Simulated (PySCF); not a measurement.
**Run report: C$_{3}$H$_{9}$B, geometry relaxation**

System: C$_{3}$H$_{9}$B (trimethylborane).
Method: PBE0-D3(BJ)/def2-SVP geometry optimisation, gas phase (PySCF 2.14.0).

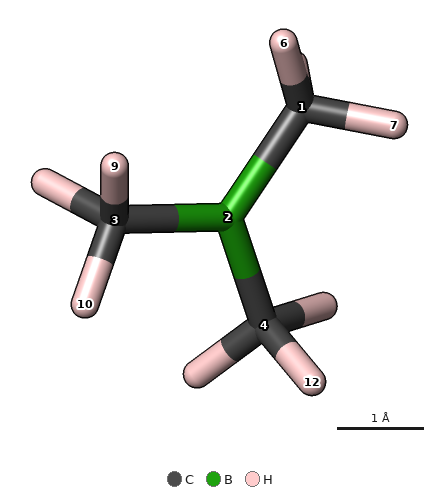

Figure 1. The starting structure (stick view, seen at a tilt; atoms are numbered from 1 in the order of the input). Bond lengths as drawn: B–C 1.55 to 1.56 Å and C–H 1.06 to 1.13 Å.

Input
```
{"job": {"xc": "PBE0", "basis": "def2-SVP", "d3": "d3bj", "grid": 1, "shake": 0.01, "kind": "geom"}, "charge": 0, "multiplicity": 1}
C     -0.452480     1.481100    -0.045540
B      0.003410     0.000040    -0.022350
C      1.523300    -0.347670     0.072490
C     -1.026330    -1.153890    -0.060140
H     -0.892310     1.760860     0.913320
H      0.311320     2.229860    -0.264020
H     -1.266600     1.664370    -0.766600
H      1.845900    -0.313600     1.128550
H      2.185530     0.374870    -0.407210
H      1.786000    -1.343640    -0.271210
H     -2.055670    -0.857400     0.295240
H     -1.171930    -1.487310    -1.082600
H     -0.784310    -2.024480     0.499750
```

The first line tells a small driver script what to run in PySCF; the rest is the geometry in Å.

Machine: 1 CPU thread, shared host.

Launched with:
```bash
OMP_NUM_THREADS=1 python <driver script> task.json out
```

What the program printed
```
step   0  E = -144.31245176  max force = 0.039044
step   1  E = -144.31681134  max force = 0.003432
step   2  E = -144.31695931  max force = 0.001192
step   3  E = -144.31699375  max force = 0.000545
step   4  E = -144.31699954  max force = 0.000376
optimisation converged
```

Trajectory as extended XYZ (Å, eV, eV/Å), 5 frames, from step=0 to step=4
```
13
Properties=species:S:1:pos:R:3:forces:R:3 step=0 energy=-3926.94183
C    -0.4525    1.4811   -0.0455   -0.3766   0.6300  -0.5710
B     0.0034    0.0000   -0.0223    0.5888  -0.0668   0.1173
C     1.5233   -0.3477    0.0725    0.3443   0.1481   0.2095
C    -1.0263   -1.1539   -0.0601   -2.0077   0.9825   0.4423
H    -0.8923    1.7609    0.9133   -0.1866  -0.0264   0.5159
H     0.3113    2.2299   -0.2640    0.3904   0.0814   0.0176
H    -1.2666    1.6644   -0.7666   -0.1246  -0.1589  -0.0322
H     1.8459   -0.3136    1.1285   -0.2120  -0.0089   0.1989
H     2.1855    0.3749   -0.4072    0.1342   0.2827  -0.2940
H     1.7860   -1.3436   -0.2712    0.0768  -0.5206  -0.1907
H    -2.0557   -0.8574    0.2952    0.6691  -0.0366  -0.3479
H    -1.1719   -1.4873   -1.0826    0.0346  -0.1421  -0.7499
H    -0.7843   -2.0245    0.4998    0.6692  -1.1645   0.6841
13
Properties=species:S:1:pos:R:3:forces:R:3 step=1 energy=-3927.06046
C    -0.3039    1.6293   -0.1719    0.0621  -0.0556   0.0645
B     0.1499    0.1185   -0.1116   -0.1143   0.0366  -0.0359
C     1.6715   -0.2694   -0.0171    0.0095  -0.0262  -0.0710
C    -0.9708   -0.9927   -0.1132    0.1546  -0.1765   0.0949
H    -0.7562    1.8873    0.8052    0.0148  -0.0297  -0.0003
H     0.4931    2.3579   -0.3706    0.0639   0.0348  -0.0054
H    -1.1134    1.7797   -0.9028   -0.0626  -0.0127  -0.0541
H     1.9289   -0.2327    1.0582   -0.0144   0.0003   0.0864
H     2.3482    0.4477   -0.5064   -0.0102   0.0132  -0.0241
H     1.9138   -1.2900   -0.3530   -0.0411   0.0040   0.0116
H    -1.9567   -0.6257    0.2007   -0.1060   0.0172   0.0285
H    -1.0850   -1.3330   -1.1622    0.0451   0.0283   0.0189
H    -0.7173   -1.9000    0.4697   -0.0014   0.1662  -0.1140
13
Properties=species:S:1:pos:R:3:forces:R:3 step=2 energy=-3927.06449
C    -0.3005    1.6323   -0.1721    0.0130   0.0131  -0.0115
B     0.1441    0.1220   -0.1130   -0.0613   0.0459  -0.0108
C     1.6628   -0.2689   -0.0181    0.0459  -0.0258  -0.0097
C    -0.9674   -0.9937   -0.1114   -0.0096  -0.0228   0.0549
H    -0.7483    1.8871    0.8075    0.0012  -0.0079   0.0040
H     0.5027    2.3574   -0.3705   -0.0011  -0.0089   0.0010
H    -1.1131    1.7853   -0.9028    0.0002   0.0007   0.0071
H     1.9165   -0.2288    1.0606   -0.0136   0.0032   0.0011
H     2.3409    0.4436   -0.5130   -0.0046  -0.0070  -0.0019
H     1.8954   -1.2930   -0.3484   -0.0074  -0.0047   0.0083
H    -1.9622   -0.6414    0.2039    0.0133  -0.0205  -0.0137
H    -1.0710   -1.3306   -1.1617    0.0144   0.0122  -0.0122
H    -0.6975   -1.8945    0.4638    0.0097   0.0225  -0.0167
13
Properties=species:S:1:pos:R:3:forces:R:3 step=3 energy=-3927.06543
C    -0.3020    1.6380   -0.1723    0.0130   0.0099  -0.0150
B     0.1410    0.1281   -0.1138   -0.0209   0.0055  -0.0004
C     1.6584   -0.2724   -0.0189    0.0122   0.0075   0.0033
C    -0.9635   -0.9929   -0.1101   -0.0271   0.0183   0.0082
H    -0.7459    1.8902    0.8096    0.0012   0.0006   0.0038
H     0.5025    2.3614   -0.3719   -0.0098  -0.0064   0.0002
H    -1.1174    1.7924   -0.9000    0.0108   0.0016   0.0134
H     1.9089   -0.2276    1.0606   -0.0024   0.0064  -0.0110
H     2.3417    0.4317   -0.5183    0.0057  -0.0066   0.0025
H     1.8810   -1.3011   -0.3416   -0.0011   0.0000   0.0024
H    -1.9631   -0.6546    0.2041    0.0095  -0.0102  -0.0094
H    -1.0585   -1.3256   -1.1625    0.0014   0.0014  -0.0136
H    -0.6808   -1.8908    0.4601    0.0073  -0.0280   0.0156
13
Properties=species:S:1:pos:R:3:forces:R:3 step=4 energy=-3927.06558
C    -0.2995    1.6396   -0.1718   -0.0157  -0.0033  -0.0036
B     0.1372    0.1281   -0.1140    0.0166   0.0058   0.0033
C     1.6558   -0.2707   -0.0195   -0.0091  -0.0117   0.0021
C    -0.9651   -0.9956   -0.1099    0.0012   0.0193  -0.0099
H    -0.7392    1.8927    0.8119    0.0007   0.0037   0.0024
H     0.5075    2.3594   -0.3729   -0.0024  -0.0047  -0.0012
H    -1.1162    1.7983   -0.8965   -0.0007   0.0057   0.0051
H     1.9055   -0.2207    1.0598    0.0026   0.0049  -0.0030
H     2.3396    0.4305   -0.5218    0.0002  -0.0028  -0.0007
H     1.8776   -1.3012   -0.3370    0.0062  -0.0020   0.0022
H    -1.9669   -0.6635    0.2023    0.0003   0.0007  -0.0015
H    -1.0559   -1.3260   -1.1639   -0.0008  -0.0013  -0.0040
H    -0.6782   -1.8940    0.4583    0.0009  -0.0144   0.0087
```

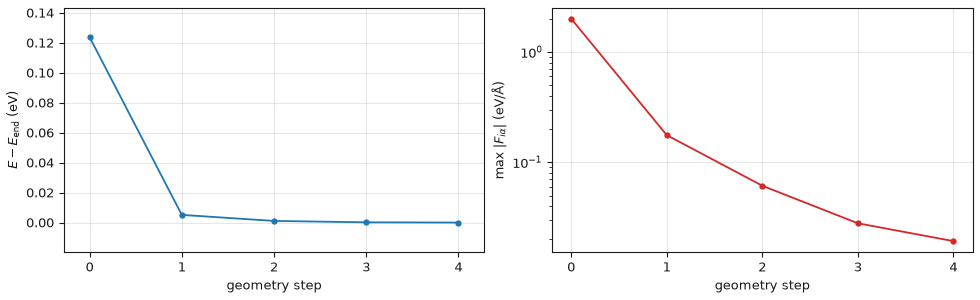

Figure 2. Progress of the relaxation, step by step (steps are counted from 0).

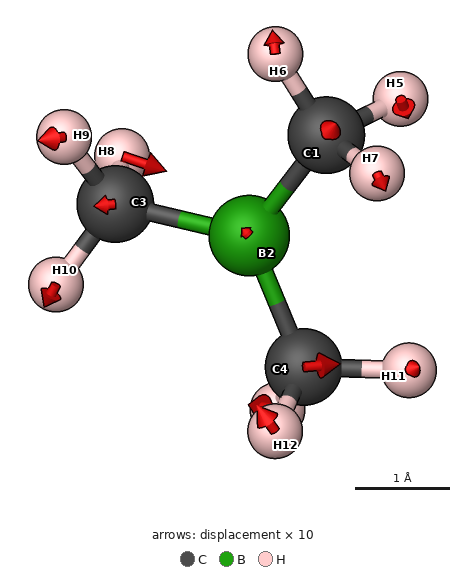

Figure 3. The starting structure with the displacements as red arrows, magnified 10 times (ball-and-stick view, seen at a tilt). The two geometries are laid on each other by the best rigid fit. The energy falls by 0.124 eV in 4 geometry steps. Largest force component: 2 eV/Å at the start, 0.019 eV/Å at the end. The largest move after the best rigid fit is that of H8, 0.052 Å. Largest moves by element: H 0.052 Å, C 0.043 Å, B 0.013 Å. Distances before and after: C4–H13 1.063 → 1.101 Å, C4–H11 1.129 → 1.101 Å, B2–C4 1.547 → 1.574 Å, C1–H5 1.091 → 1.107 Å. Among the angles that change: H11–C4–H13 104.9° → 109.7°, B2–C4–H12 110.0° → 105.5°, B2–C3–H8 109.6° → 105.3°. (Atoms are counted from 1 in the order of the input.)

Summary

```csv
quantity,value
outcome,converged
total energy,−144.317000 hartree
dipole moment,0.10 D
point group,C1
wall time,13 s
peak memory,0.42 GiB
```

Hardware: one thread of Arm Neoverse V2. The machine was shared with other jobs.
